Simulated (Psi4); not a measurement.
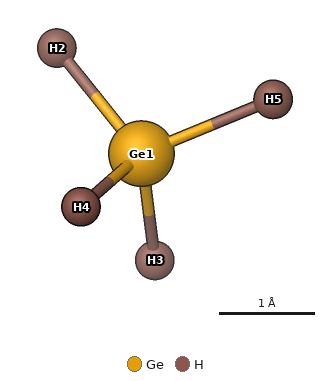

Fig. 1: The structure as given in the input (ball-and-stick view, seen at a tilt; atoms are numbered from 1 in the order of the input). Sticks mark near contacts.

# Single-point calculation of GeH₄

- system: GeH₄
- method: wB97X-D/def2-SVPD, RKS (Psi4 1.11)

The geometry comes from this level: PBE0-D4/def2-TZVP.

### Log
```
Psi4 1.11 release

   => Loading Basis Set <=

    Name: DEF2-SVPD
    Role: ORBITAL
    Keyword: BASIS

   => WB97X-D: Empirical Dispersion <=

    Chai and Head-Gordon Dispersion Correction

        s6 =       1.000000

         ---------------------------------------------------------
                                   SCF
                              RKS Reference
                        1 Threads,   1525 MiB Core
         ---------------------------------------------------------

  ==> Geometry <==

    Molecular point group: c1
    Full point group: C1

    Geometry (in Angstrom), charge = 0, multiplicity = 1:

       Center              X                  Y                   Z               Mass
    ------------   -----------------  -----------------  -----------------  -----------------
         GE           0.000006464355     0.000005171484    -0.000001292871    73.921177761000
         H            1.148006464355    -0.756394828516     0.680598707129     1.007825032230
         H           -1.238893535645    -0.030094828516     0.904198707129     1.007825032230
         H           -0.329293535645    -0.669194828516    -1.340601292871     1.007825032230
         H            0.419706464355     1.455305171484    -0.244101292871     1.007825032230

  Running in c1 symmetry.

  Rotational constants: A =      2.66565  B =      2.66516  C =      2.66501 [cm^-1]
  Rotational constants: A =  79914.03935  B =  79899.33931  C =  79894.92868 [MHz]
  Nuclear repulsion =   45.420424199804401

  Charge       = 0
  Multiplicity = 1
  Electrons    = 36
  Nalpha       = 18
  Nbeta        = 18

  ==> Algorithm <==

  SCF Algorithm Type is DF.
  DIIS enabled.
  MOM disabled.
  Fractional occupation disabled.
  Guess Type is SAD.
  Energy threshold   = 1.00e-06
  Density threshold  = 1.00e-06
  Integral threshold = 1.00e-12

  ==> Primary Basis <==

  Basis Set: DEF2-SVPD
    Blend: DEF2-SVPD
    Number of shells: 30
    Number of basis functions: 70
    Number of Cartesian functions: 74
    Spherical Harmonics?: true
    Max angular momentum: 2

  ==> DFT Potential <==

   => LibXC <=

    Version 7.1.2

   => Composite Functional: WB97X-D <=

    wB97X-D Hyb-GGA Exchange-Correlation Functional

    Deriv               =              1
    GGA                 =           TRUE
    Meta                =          FALSE

    Exchange Hybrid     =           TRUE
    MP2 Hybrid          =          FALSE

   => Exchange-Correlation Functionals <=

    1.0000   wB97X-D range-separated functional

   => Exact (HF) Exchange <=

    0.7780            HF,LR [omega = 0.2000]
    0.2220               HF

   => LibXC Density Thresholds  <==

    XC_HYB_GGA_XC_WB97X_D:  1.00E-14

   => Molecular Quadrature <=

    Radial Scheme          =       TREUTLER
    Pruning Scheme         =           NONE
    Nuclear Scheme         =       TREUTLER

    Blocking Scheme        =         OCTREE
    BS radius alpha        =              1
    Pruning alpha          =              1
    Radial Points          =             75
    Spherical Points       =            302
    Total Points           =         109944
    Total Blocks           =            877
    Max Points             =            256
    Max Functions          =             70
    Weights Tolerance      =       1.00E-15

   => Loading Basis Set <=

    Name: (DEF2-SVPD AUX)
    Role: JKFIT
    Keyword: DF_BASIS_SCF

  ==> Integral Setup <==

  DFHelper Memory: AOs need 0.039 GiB; user supplied 0.913 GiB.
  SCF_SUBTYPE=INCORE selected. In-core MEM_DF algorithm will be used.
  Using in-core AOs.

  ==> MemDFJK: Density-Fitted J/K Matrices <==

    J tasked:                   Yes
    K tasked:                   Yes
    wK tasked:                  Yes
    Omega:                2.000E-01
    Memory [MiB]:               934
    Algorithm:                 Core
    Schwarz Cutoff:           1E-12
    Mask sparsity (%):       0.0000
    Fitting Condition:        1E-10

   => Auxiliary Basis Set <=

  Basis Set: (DEF2-SVPD AUX)
    Blend: DEF2-UNIVERSAL-JKFIT
    Number of shells: 84
    Number of basis functions: 338
    Number of Cartesian functions: 451
    Spherical Harmonics?: true
    Max angular momentum: 5

  Cached 100.0% of DFT collocation blocks in 0.205 [GiB].

  Minimum eigenvalue in the overlap matrix is 6.0397266833E-04.
  Reciprocal condition number of the overlap matrix is 9.8812486386E-05.
    Using symmetric orthogonalization.

  ==> Pre-Iterations <==

  SCF Guess: Superposition of Atomic Densities via on-the-fly atomic UHF (no occupation information).

   -------------------------
    Irrep   Nso     Nmo
   -------------------------
     A         70      70
   -------------------------
    Total      70      70
   -------------------------

  ==> Iterations <==

                           Total Energy        Delta E     RMS |[F,P]|

   @DF-RKS iter SAD: -2075.73639625169062   -2.07574e+03   0.00000e+00
   @DF-RKS iter   1: -2077.77270485508279   -2.03631e+00   3.45872e-02 DIIS
   @DF-RKS iter   2: -2076.59699064077404    1.17571e+00   5.80584e-02 DIIS
   @DF-RKS iter   3: -2079.18703553719706   -2.59004e+00   2.06925e-03 DIIS
   @DF-RKS iter   4: -2079.19351007980913   -6.47454e-03   1.51427e-04 DIIS
   @DF-RKS iter   5: -2079.19363100317742   -1.20923e-04   3.43235e-05 DIIS
   @DF-RKS iter   6: -2079.19363823557342   -7.23240e-06   5.56329e-06 DIIS
   @DF-RKS iter   7: -2079.19363848961621   -2.54043e-07   1.21360e-06 DIIS
   @DF-RKS iter   8: -2079.19363849356841   -3.95221e-09   7.39689e-08 DIIS
  Energy and wave function converged.

  ==> Post-Iterations <==

   Electrons on quadrature grid:
      Ntotal   =   35.9999998549 ; deviation = -1.451e-07

    Orbital Energies [Eh]
    ---------------------

    Doubly Occupied:

       1A   -398.955906     2A    -49.929179     3A    -44.440640
       4A    -44.440640     5A    -44.440640     6A     -6.329881
       7A     -4.495773     8A     -4.495772     9A     -4.495771
      10A     -1.307954    11A     -1.307948    12A     -1.307944
      13A     -1.305333    14A     -1.305330    15A     -0.655754
      16A     -0.424138    17A     -0.424114    18A     -0.424099

    Virtual:

      19A      0.060776    20A      0.106842    21A      0.106851
      22A      0.106871    23A      0.153796    24A      0.153801
      25A      0.189123    26A      0.216854    27A      0.216868
      28A      0.216874    29A      0.278043    30A      0.278047
      31A      0.278056    32A      0.351600    33A      0.351611
      34A      0.351627    35A      0.356861    36A      0.375541
      37A      0.375552    38A      0.448100    39A      0.448143
      40A      0.448184    41A      0.493055    42A      0.620315
      43A      0.620337    44A      0.620361    45A      0.760438
      46A      0.760446    47A      0.761508    48A      0.761542
      49A      0.761552    50A      1.054908    51A      1.083533
      52A      1.083585    53A      1.083605    54A      1.679366
      55A      1.679386    56A      1.679399    57A      1.843979
      58A      1.844043    59A      1.844151    60A      1.968761
      61A      1.968785    62A      1.995807    63A      2.097256
      64A      2.097336    65A      2.097389    66A      2.642625
      67A      2.642631    68A      2.805452    69A      2.805565
      70A      2.805607

    Final Occupation by Irrep:
              A
    DOCC [    18 ]
    NA   [    18 ]
    NB   [    18 ]

  @DF-RKS Final Energy: -2079.19363849356841

   => Energetics <=

    Nuclear Repulsion Energy =             45.4204241998044012
    One-Electron Energy =               -2987.0709582293761741
    Two-Electron Energy =                 922.4439138496479700
    DFT Exchange-Correlation Energy =     -59.9860682912048446
    Empirical Dispersion Energy =          -0.0009500224402549
    VV10 Nonlocal Energy =                  0.0000000000000000
    Total Energy =                      -2079.1936384935684146

Computation Completed

Properties will be evaluated at   0.000000,   0.000000,   0.000000 [a0]

Properties computed using the SCF density matrix

 Multipole Moments:

 ------------------------------------------------------------------------------------
     Multipole            Electronic (a.u.)      Nuclear  (a.u.)        Total (a.u.)
 ------------------------------------------------------------------------------------

 L = 1.  Multiply by 2.5417464519 to convert [e a0] to [Debye]
 Dipole X            :          0.0007123           -0.0005051            0.0002072
 Dipole Y            :          0.0005493           -0.0004041            0.0001452
 Dipole Z            :         -0.0001116            0.0001010           -0.0000106
 Magnitude           :                                                    0.0002532

 ------------------------------------------------------------------------------------

	total time  =          5 seconds =       0.08 minutes

    Psi4 run time: 0:00:05.06
```

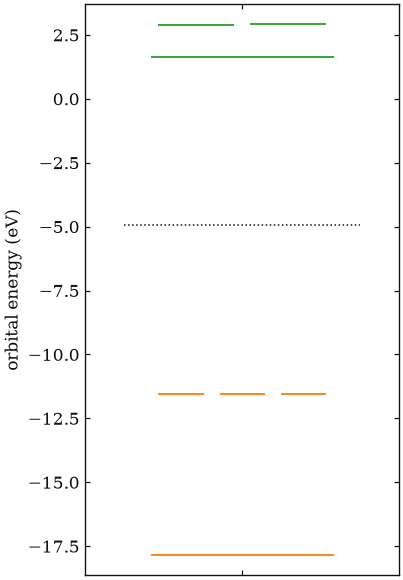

Fig. 2: Orbital energies near the frontier; the dotted line parts filled from empty levels, and levels within 0.02 eV of each other stand side by side. Highest filled −11.54 eV, lowest empty 1.65 eV, 13.19 eV apart.

The run was set up as follows.

### Input (geh4.inp)
```
memory 1600 MB

molecule m {
  Ge     0.000100     0.000100     0.000000
  H      1.148100    -0.756300     0.680600
  H     -1.238800    -0.030000     0.904200
  H     -0.329200    -0.669100    -1.340600
  H      0.419800     1.455400    -0.244100
  units angstrom
  symmetry c1
}

set {
  basis                   def2-SVPD
  scf_type                df
  scf_initial_accelerator none
}

E, wfn = energy("wb97x-d", return_wfn=True)
```

Launched with:
```bash
psi4 geh4.inp geh4.out -n 1
```

### Key numbers

```csv
quantity,value
outcome,converged
total energy,−2079.193638 hartree
dispersion energy,−0.000950 hartree
basis functions,70
HOMO,−11.54 eV
LUMO,1.65 eV
dipole moment,0.00 D
hardware,"1 thread of AMD EPYC (Zen 3), 16 GiB of memory available, shared host"
wall time,6.9 s
peak memory,0.45 GiB
```
